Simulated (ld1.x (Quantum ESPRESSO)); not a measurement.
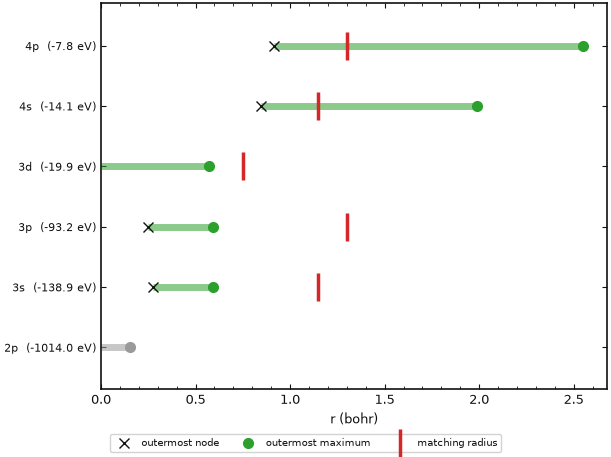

Figure 1. Outer shells of the all-electron reference atom: each bar runs from the outermost node (or the nucleus) to the outermost maximum of u(r); the tick is the radius chosen for the pseudo-wave. Shells without a tick have no pseudo-wave of their own. Levels, nodes and maxima are from ld1.x, scalar-relativistic.

- Radii against the shells: 3s: 1.15 bohr, outside the maximum; 3p: 1.30 bohr, outside the maximum; 3d: 0.75 bohr, outside the maximum; 4s: 1.15 bohr, between node and maximum; 4p: 1.30 bohr, between node and maximum. The p channel couldn't be tested for ghost states or cutoffs, since the overlap operator isn't positive definite there.

**Run report: Zn, pseudopotential generation**

System: zinc (Zn, Z = 30), core [Ne], reference valence 3s2 3p6 3d10 4s1 4p0 (an ion of charge +1), valence charge 20.
Method: ultrasoft potential, PW91, scalar-relativistic, made with ld1.x (Quantum ESPRESSO) 7.5.

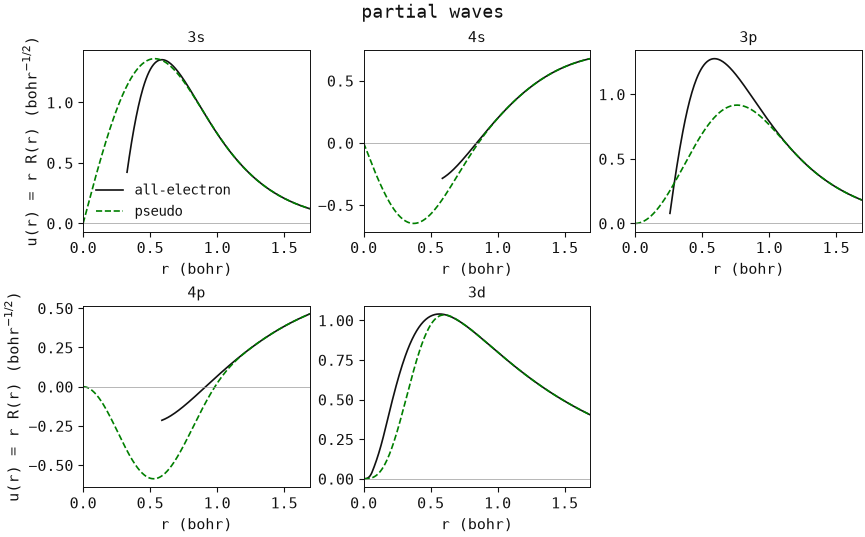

Figure 2. All-electron valence functions (solid) with their pseudo partners (dashed). The innermost oscillations of some all-electron curves aren't drawn. Reference configuration 3s2 3p6 3d10 4s1 4p0.

- Matching radii: 3s at 1.15 bohr; 4s at 1.15 bohr; 3p at 1.30 bohr; 4p at 1.30 bohr; 3d at 0.75 bohr. The curves merge smoothly, so the plot gives these only roughly.
- Nodes of the pseudo-waves: 3s has no node; 4s has a node at about 0.9 bohr; 3p has no node; 4p has a node at about 1.0 bohr; 3d has no node. A node in 4s and 4p is allowed, since a lower shell of the same l is also in the valence. The potential isn't sound: its overlap operator has a negative eigenvalue, -3.2.

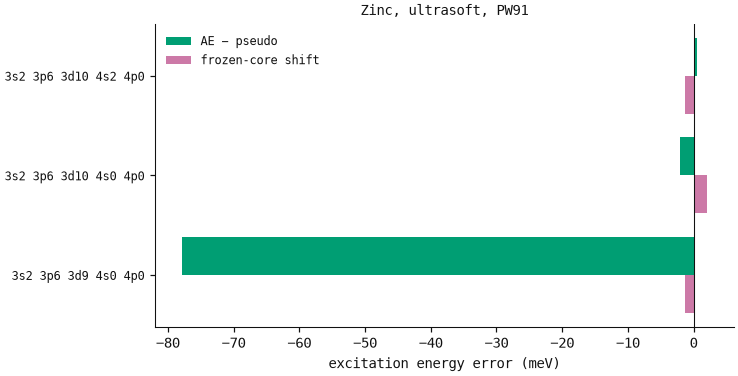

Figure 3. Errors, all-electron minus pseudo, of the energies of valence configurations relative to the unpolarised reference 3s2 3p6 3d10 4s1 4p0. The frozen-core shift is the all-electron excitation energy with the core held at its reference shape less the relaxed one. Not all tests gave a result: test run stopped at test 4 of 7 (negative rho).

- Worst configuration: 3s2 3p6 3d9 4s0 4p0 (charge +3): the error is -78 meV on an all-electron energy of +59.16 eV relative to the reference, or 0.13 %.
- Configurations within 10 meV and within 50 meV: 2 and 2 of 3.
- Errors in meV: 3s2 3p6 3d10 4s2 4p0: +0.5; 3s2 3p6 3d10 4s0 4p0: -2.1; 3s2 3p6 3d9 4s0 4p0: -78.

These pictures come from the run below.

## The input
```
 &input
   title='Zn', zed=30., rel=1, dft='PW91', iswitch=3,
   config='[Ar] 3d10 4s1 4p0',
   nld=3, rlderiv=1.40, eminld=-12.0, emaxld=5.0, deld=0.04
 /
 &inputp
   pseudotype=3, tm=.true., lloc=-2, rcloc=0.75,
   nlcc=.true., new_core_ps=.true.,
   which_augfun='PSQ', rmatch_augfun_nc=.true.,
   file_pseudopw='Zn.UPF', file_wfcaegen='ae.wfc', file_wfcncgen='nc.wfc', file_beta='beta', file_chi='chi', file_wfcusgen='us.wfc'
 /
6
3S  1  0   2.00   0.00  1.05  1.15  0.0
4S  2  0   1.00   0.00  1.05  1.15  0.0
3P  2  1   6.00   0.00  1.00  1.30  0.0
4P  3  1   0.00   0.00  1.00  1.30  0.0
3D  3  2  10.00   0.00  0.55  0.75  0.0
3D  3  2   0.00   1.65  0.55  0.75  0.0
 &test
   configts(1)='3s2 3p6 3d10 4s1 4p0'
 /
```

## Input of the test run
```
 &input
   title='Zn', zed=30., rel=1, dft='PW91', iswitch=2,
   config='[Ar] 3d10 4s1 4p0'
 /
 &test
   file_pseudo='Zn.UPF', nconf=8,
   configts(1)='3s2 3p6 3d10 4s1 4p0',
   configts(2)='3s2 3p6 3d10 4s2 4p0',
   configts(3)='3s2 3p6 3d10 4s0 4p0',
   configts(4)='3s2 3p6 3d9 4s0 4p0',
   configts(5)='3s2 3p6 3d8 4s0 4p0',
   configts(6)='3s2 3p6 3d10 4s1 4p1',
   configts(7)='3s1 3p6 3d10 4s2 4p0',
   configts(8)='3s2 3p6 3d10 4s0 4p2'
 /
```

Run as:
```bash
ld1.x < Zn.in > Zn.out
```

## Output
```
     Program LD1 v.7.5
     --------------------------- All-electron run ----------------------------

     Zn
     scalar relativistic calculation

     atomic number is 30.00
     dft =PW91   lsd =0 sic =0 latt =0  beta=0.20 tr2=1.0E-14
     Exchange-correlation= PW91
                           (   1   4   2   2   0   0   0)
     mesh =1201 r(mesh) =  99.36527 a.u. xmin = -7.00 dx = 0.01250
     1 Ry =  13.60569312 eV, c = 137.03599908

     n l     nl                  e(Ry)          e(Ha)          e(eV)
     1 0     1S 1( 2.00)      -700.9860      -350.4930     -9537.4008
     2 0     2S 1( 2.00)       -85.8547       -42.9273     -1168.1123
     2 1     2P 1( 6.00)       -74.5294       -37.2647     -1014.0235
     3 0     3S 1( 2.00)       -10.2108        -5.1054      -138.9248
     3 1     3P 1( 6.00)        -6.8474        -3.4237       -93.1633
     3 2     3D 1(10.00)        -1.4602        -0.7301       -19.8665
     4 0     4S 1( 1.00)        -1.0342        -0.5171       -14.0709
     4 1     4P 1( 0.00)        -0.5764        -0.2882        -7.8425

     final scf error:  8.6E-15 reached in  29 iterations

     Etot =   -3592.167691 Ry,   -1796.083845 Ha,  -48873.931244 eV

     Ekin =    3649.325026 Ry,    1824.662513 Ha,   49651.596410 eV
     Encl =   -8635.074837 Ry,   -4317.537419 Ha, -117486.178333 eV
     Eh   =    1537.063760 Ry,     768.531880 Ha,   20912.817824 eV
     Exc  =    -143.481639 Ry,     -71.740819 Ha,   -1952.167146 eV

     normalization and overlap integrals

     s(1S/1S) =  1.000000  <r> =   0.0503  <r2> =    0.0034  r(max) =   0.0329
     s(2S/2S) =  1.000000  <r> =   0.2262  <r2> =    0.0604  r(max) =   0.1894
     s(2P/2P) =  1.000000  <r> =   0.1982  <r2> =    0.0482  r(max) =   0.1513
     s(3S/3S) =  1.000000  <r> =   0.6813  <r2> =    0.5367  r(max) =   0.5908
     s(3P/3P) =  1.000000  <r> =   0.7136  <r2> =    0.6020  r(max) =   0.5908
     s(3D/3D) =  1.000000  <r> =   0.8966  <r2> =    1.0756  r(max) =   0.5691
     s(4S/4S) =  1.000000  <r> =   2.3978  <r2> =    6.6334  r(max) =   1.9864
     s(4P/4P) =  1.000000  <r> =   3.1658  <r2> =   11.6682  r(max) =   2.5505

     ------------------------ End of All-electron run ------------------------

     --------------------- Generating US pseudopotential ---------------------

      Generating local potential from pseudized AE potential:
      Matching radius rcloc =   0.7500
      Enforcing V''(0)=0 (lloc=-2)

      Local pseudo, rcloc= 0.759 Estimated cut-off energy=    54.51 Ry

      Computing core charge for nlcc:

       r > 0.31 : true rho core
      Core charge pseudized with two Bessel functions
      Integrated core pseudo-charge :   7.67
      Wfc-us  3S rcutus= 1.160  Estimated cut-off energy=    40.42 Ry
      Wfc-us  4S rcutus= 1.160  Estimated cut-off energy=    82.90 Ry
      Wfc-us  3P rcutus= 1.315  Estimated cut-off energy=    49.52 Ry
      Wfc-us  4P rcutus= 1.315  Estimated cut-off energy=    93.97 Ry
      Wfc-us  3D rcutus= 0.759  Estimated cut-off energy=   196.22 Ry
      Wfc-us  3D rcutus= 0.759  Estimated cut-off energy=   208.19 Ry

     Q pseudized with Bessel functions
     Expected ecutrho=    1329.5502 due to l1=  2   l2=  2

     ------------------- End of pseudopotential generation -------------------

     --------------------------- All-electron run ----------------------------

     Zn
     scalar relativistic calculation

     atomic number is 30.00
     dft =PW91   lsd =0 sic =0 latt =0  beta=0.20 tr2=1.0E-14
     Exchange-correlation= PW91
                           (   1   4   2   2   0   0   0)
     mesh =1201 r(mesh) =  99.36527 a.u. xmin = -7.00 dx = 0.01250
     1 Ry =  13.60569312 eV, c = 137.03599908

     n l     nl                  e(Ry)          e(Ha)          e(eV)
     1 0     1S 1( 2.00)      -700.9860      -350.4930     -9537.4008
     2 0     2S 1( 2.00)       -85.8547       -42.9273     -1168.1123
     2 1     2P 1( 6.00)       -74.5294       -37.2647     -1014.0235
     3 0     3S 1( 2.00)       -10.2108        -5.1054      -138.9248
     3 1     3P 1( 6.00)        -6.8474        -3.4237       -93.1633
     3 2     3D 1(10.00)        -1.4602        -0.7301       -19.8665
     4 0     4S 1( 1.00)        -1.0342        -0.5171       -14.0709
     4 1     4P 1( 0.00)        -0.5764        -0.2882        -7.8425

     final scf error:  8.6E-15 reached in  29 iterations

     Etot =   -3592.167691 Ry,   -1796.083845 Ha,  -48873.931244 eV

     Ekin =    3649.325026 Ry,    1824.662513 Ha,   49651.596410 eV
     Encl =   -8635.074837 Ry,   -4317.537419 Ha, -117486.178333 eV
     Eh   =    1537.063760 Ry,     768.531880 Ha,   20912.817824 eV
     Exc  =    -143.481639 Ry,     -71.740819 Ha,   -1952.167146 eV

     normalization and overlap integrals

     s(1S/1S) =  1.000000  <r> =   0.0503  <r2> =    0.0034  r(max) =   0.0329
     s(2S/2S) =  1.000000  <r> =   0.2262  <r2> =    0.0604  r(max) =   0.1894
     s(2P/2P) =  1.000000  <r> =   0.1982  <r2> =    0.0482  r(max) =   0.1513
     s(3S/3S) =  1.000000  <r> =   0.6813  <r2> =    0.5367  r(max) =   0.5908
     s(3P/3P) =  1.000000  <r> =   0.7136  <r2> =    0.6020  r(max) =   0.5908
     s(3D/3D) =  1.000000  <r> =   0.8966  <r2> =    1.0756  r(max) =   0.5691
     s(4S/4S) =  1.000000  <r> =   2.3978  <r2> =    6.6334  r(max) =   1.9864
     s(4P/4P) =  1.000000  <r> =   3.1658  <r2> =   11.6682  r(max) =   2.5505

     ------------------------ End of All-electron run ------------------------

     Computing logarithmic derivative in   1.40857
     Computing logarithmic derivative in   1.40857
     Computing the partial wave expansion
     R is outside the sphere for l=    0 j= 0.00
     R is outside the sphere for l=    0 j= 0.00
     R is outside the sphere for l=    1 j= 0.00
     R is outside the sphere for l=    1 j= 0.00
     R is outside the sphere for l=    2 j= 0.00
     R is outside the sphere for l=    2 j= 0.00

     ---------------------- Testing the pseudopotential ----------------------

     Zn
     scalar relativistic calculation

     atomic number is 30.00   valence charge is 20.00
     dft =PW91   lsd =0 sic =0 latt =0  beta=0.20 tr2=1.0E-14
     mesh =1201 r(mesh) =  99.36527 xmin = -7.00 dx = 0.01250

     n l     nl             e AE (Ry)        e PS (Ry)    De AE-PS (Ry)
     1 0     3S   1( 2.00)      -10.21078      -10.21072       -0.00006
     2 1     3P   1( 6.00)       -6.84737       -6.84733       -0.00005
     3 2     3D   1(10.00)       -1.46016       -1.46012       -0.00004
     2 0     4S   1( 1.00)       -1.03419       -1.03417       -0.00002
     3 1     4P   1( 0.00)       -0.57641       -0.57642        0.00000

     eps = 2.3E-16  iter =  6

     Etot =   -3592.167691 Ry,   -1796.083845 Ha,  -48873.931244 eV
     Etotps =  -505.509353 Ry,    -252.754676 Ha,   -6877.805124 eV

     Ekin =     192.490245 Ry,      96.245122 Ha,    2618.963199 eV
     Encl =   -1021.686783 Ry,    -510.843392 Ha,  -13900.756841 eV
     Ehrt =     390.877377 Ry,     195.438688 Ha,    5318.157634 eV
     Ecxc =     -95.156223 Ry,     -47.578112 Ha,   -1294.666372 eV
     (Ecc =     -48.679189 Ry,     -24.339594 Ha,    -662.314103 eV)
     Epseu=      27.966033 Ry,      13.983016 Ha,     380.497257 eV

     ---------------------- End of pseudopotential test ----------------------
```

## Output of the test run (extracts)
```
     ---------------------- Testing the pseudopotential ----------------------

     Zn
     scalar relativistic calculation

     atomic number is 30.00   valence charge is 20.00
     dft =PW91   lsd =0 sic =0 latt =0  beta=0.20 tr2=1.0E-14
     mesh =1201 r(mesh) =  99.36527 xmin = -7.00 dx = 0.01250

     n l     nl             e AE (Ry)        e PS (Ry)    De AE-PS (Ry)
     1 0     3S   1( 2.00)      -10.21078      -10.21072       -0.00006
     2 1     3P   1( 6.00)       -6.84737       -6.84733       -0.00005
     3 2     3D   1(10.00)       -1.46016       -1.46012       -0.00004
     2 0     4S   1( 1.00)       -1.03419       -1.03417       -0.00002
     3 1     4P   1( 0.00)       -0.57641       -0.57642        0.00000

     eps = 2.5E-16  iter =  6

     Etot =   -3592.167691 Ry,   -1796.083845 Ha,  -48873.931244 eV
     Etotps =  -505.509353 Ry,    -252.754676 Ha,   -6877.805124 eV

     Ekin =     192.490245 Ry,      96.245122 Ha,    2618.963198 eV
     Encl =   -1021.686783 Ry,    -510.843392 Ha,  -13900.756839 eV
     Ehrt =     390.877376 Ry,     195.438688 Ha,    5318.157633 eV
     Ecxc =     -95.156223 Ry,     -47.578112 Ha,   -1294.666372 eV
     (Ecc =     -48.679189 Ry,     -24.339594 Ha,    -662.314103 eV)
     Epseu=      27.966033 Ry,      13.983016 Ha,     380.497257 eV

     ---------------------- End of pseudopotential test ----------------------

     ---------------------- Testing the pseudopotential ----------------------

     Zn
     scalar relativistic calculation

     atomic number is 30.00   valence charge is 20.00
     dft =PW91   lsd =0 sic =0 latt =0  beta=0.20 tr2=1.0E-14
     mesh =1201 r(mesh) =  99.36527 xmin = -7.00 dx = 0.01250

     n l     nl             e AE (Ry)        e PS (Ry)    De AE-PS (Ry)
     1 0     3S   1( 2.00)       -9.49858       -9.49969        0.00111
     2 1     3P   1( 6.00)       -6.13412       -6.13507        0.00096
     3 2     3D   1(10.00)       -0.75153       -0.75200        0.00047
     2 0     4S   1( 2.00)       -0.44436       -0.44430       -0.00006
     3 1     4P   1( 0.00)       -0.08619       -0.08640        0.00020

     eps = 5.8E-15  iter = 11

     Etot =   -3592.899891 Ry,   -1796.449945 Ha,  -48883.893332 eV
     Etotps =  -506.241587 Ry,    -253.120793 Ha,   -6887.767679 eV
     dEtot_ae =      -0.732200 Ry
     dEtot_ps =      -0.732234 Ry,   Delta E=       0.000034 Ry

     Ekin =     193.083174 Ry,      96.541587 Ha,    2627.030413 eV
     Encl =   -1035.672218 Ry,    -517.836109 Ha,  -14091.038380 eV
     Ehrt =     404.655278 Ry,     202.327639 Ha,    5505.615538 eV
     Ecxc =     -95.580838 Ry,     -47.790419 Ha,   -1300.443554 eV
     (Ecc =     -48.679189 Ry,     -24.339594 Ha,    -662.314103 eV)
     Epseu=      27.273017 Ry,      13.636509 Ha,     371.068305 eV

     ---------------------- End of pseudopotential test ----------------------

     ---------------------- Testing the pseudopotential ----------------------

     Zn
     scalar relativistic calculation

     atomic number is 30.00   valence charge is 20.00
     dft =PW91   lsd =0 sic =0 latt =0  beta=0.20 tr2=1.0E-14
     mesh =1201 r(mesh) =  99.36527 xmin = -7.00 dx = 0.01250

     n l     nl             e AE (Ry)        e PS (Ry)    De AE-PS (Ry)
     1 0     3S   1( 2.00)      -11.03569      -11.03472       -0.00096
     2 1     3P   1( 6.00)       -7.67306       -7.67201       -0.00105
     3 2     3D   1(10.00)       -2.27617       -2.27566       -0.00051
     2 0     4S   1( 0.00)       -1.70104       -1.70111        0.00008
     3 1     4P   1( 0.00)       -1.16265       -1.16135       -0.00129

     eps = 8.5E-15  iter = 10

     Etot =   -3590.807103 Ry,   -1795.403551 Ha,  -48855.419505 eV
     Etotps =  -504.148609 Ry,    -252.074305 Ha,   -6859.291265 eV
     dEtot_ae =       1.360588 Ry
     dEtot_ps =       1.360744 Ry,   Delta E=      -0.000156 Ry

     Ekin =     191.106193 Ry,      95.553097 Ha,    2600.132220 eV
     Encl =   -1005.512210 Ry,    -502.756105 Ha,  -13680.690559 eV
     Ehrt =     375.681053 Ry,     187.840527 Ha,    5111.401124 eV
     Ecxc =     -94.696310 Ry,     -47.348155 Ha,   -1288.408931 eV
     (Ecc =     -48.679189 Ry,     -24.339594 Ha,    -662.314103 eV)
     Epseu=      29.272664 Ry,      14.636332 Ha,     398.274881 eV

     ---------------------- End of pseudopotential test ----------------------

     ---------------------- Testing the pseudopotential ----------------------

     Zn
     scalar relativistic calculation

     atomic number is 30.00   valence charge is 20.00
     dft =PW91   lsd =0 sic =0 latt =0  beta=0.20 tr2=1.0E-14
     mesh =1201 r(mesh) =  99.36527 xmin = -7.00 dx = 0.01250

     n l     nl             e AE (Ry)        e PS (Ry)    De AE-PS (Ry)
     1 0     3S   1( 2.00)      -12.57741      -12.60226        0.02485  !
     2 1     3P   1( 6.00)       -9.19946       -9.21728        0.01782  !
     3 2     3D   1( 9.00)       -3.73688       -3.75163        0.01476  !
     2 0     4S   1( 0.00)       -2.62570       -2.62771        0.00201
     3 1     4P   1( 0.00)       -1.97405       -1.95791       -0.01613  !

     eps = 4.1E-15  iter = 13

     Etot =   -3587.819193 Ry,   -1793.909597 Ha,  -48814.766922 eV
     Etotps =  -501.155129 Ry,    -250.577564 Ha,   -6818.562887 eV
     dEtot_ae =       4.348498 Ry
     dEtot_ps =       4.354224 Ry,   Delta E=      -0.005727 Ry

     Ekin =     185.506899 Ry,      92.753450 Ha,    2523.949941 eV
     Encl =    -972.507460 Ry,    -486.253730 Ha,  -13231.638059 eV
     Ehrt =     348.828011 Ry,     174.414006 Ha,    4746.046875 eV
     Ecxc =     -93.225828 Ry,     -46.612914 Ha,   -1268.402011 eV
     (Ecc =     -48.679189 Ry,     -24.339594 Ha,    -662.314103 eV)
     Epseu=      30.243249 Ry,      15.121625 Ha,     411.480367 eV

     ---------------------- End of pseudopotential test ----------------------
```

## Results in brief

- outcome: generated, but the overlap operator is not positive, so unusable
- configuration tests: test run stopped at test 4 of 7 (negative rho)
- lowest eigenvalue of the overlap operator S in a Bessel basis (separate test): -3.2 (p channel); it is negative, so in a basis up to 400 Ry S is not positive definite
- density cutoff estimated by the generator: 1330 Ry
- largest excitation error among the tests solved: -78 meV (all-electron minus pseudo) for 3s2 3p6 3d9 4s0 4p0
- range over which the phases arctan(r u′/u) at the test radius agree within 0.05 rad (a looser test near the poles than one of phase shifts): s: over the whole range computed; d: over the whole range computed; p: not judged
- hardware: 1 CPU thread, shared host
- wall time: 1.6 s

## Remarks

The p channel couldn't be tested for ghost states or cutoffs, since the overlap operator isn't positive definite there.
